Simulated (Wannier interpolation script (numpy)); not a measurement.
# Spin Hall conductance of a 2H TaS₂ monolayer

A single layer of TaS₂ in the 2H form, a = 3.343 Å in the plane, relaxed without spin–orbit coupling. The run is a PBE calculation with spin–orbit coupling in the unnamed code; Wannier functions (5 × 5 × 1 k-points) carry it to the 180 × 180 × 1 points of the sum, with Fermi occupations at 100 K. The spin points along the normal z, the current along x and the field along y; exchanging x and y turns the sign.

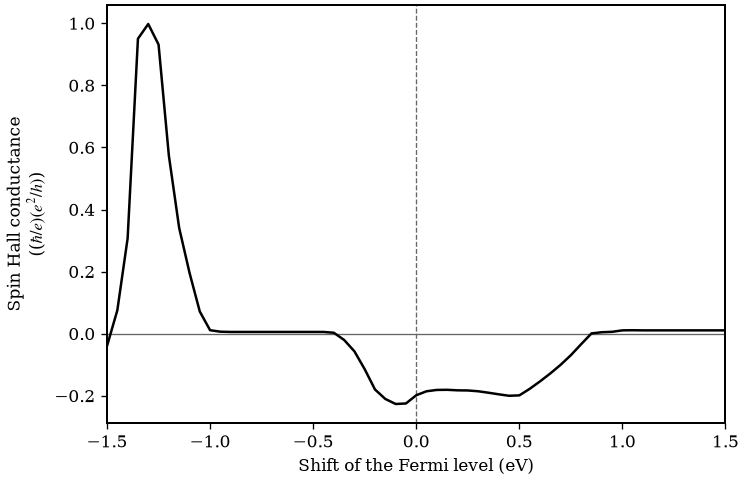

At the Fermi level the spin Hall conductance is −0.20 (ħ/e)(e²/h), and between −0.23 and −0.18 within 0.1 eV to either side. The curve lies farthest from zero at −1.30 eV, with 1.00 (ħ/e)(e²/h). Shifting the Fermi level leaves the bands as they are, which real doping does only roughly. What impurities add to the effect isn't part of this sum.

The run (Wannier interpolation script, sums over meshes up to 180×180×1, PBE, spin-orbit, TaS2, 3 atoms, k-mesh 5×5×1, cutoff 420 eV) took 11 s on 4 threads of Intel Xeon Platinum 8488C (Sapphire Rapids), shared host. The earlier runs whose files it reads are not counted.
